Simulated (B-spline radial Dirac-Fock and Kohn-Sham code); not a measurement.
Thorium (Z = 90). Method: a Dirac–Hartree–Slater potential of the neutral atom, no hole, surface-current nucleus (computed with a radial B-spline solver).

A figure with this caption is to be made: «Total internal conversion coefficients against transition energy, at the marked points and joined by straight lines (also across edges). The total sums all shells and leaves out internal pair formation.» What will it show?

E1 goes from 8.49 at 12.0 keV to 0.00108 at 2000 keV; E2 goes from 95900 at 12.0 keV to 0.00278 at 2000 keV; E3 goes from 3.86 × 10⁷ at 12.0 keV to 0.00565 at 2000 keV; E4 goes from 1.52 × 10¹⁰ at 12.0 keV to 0.00992 at 2000 keV.

The result:

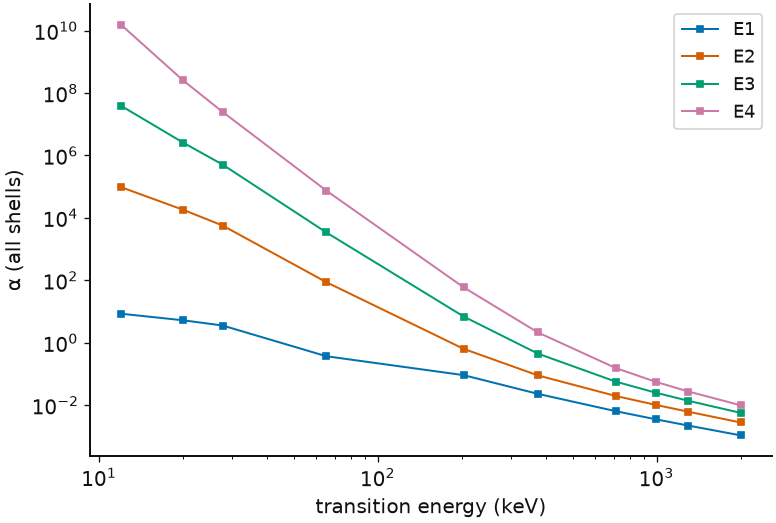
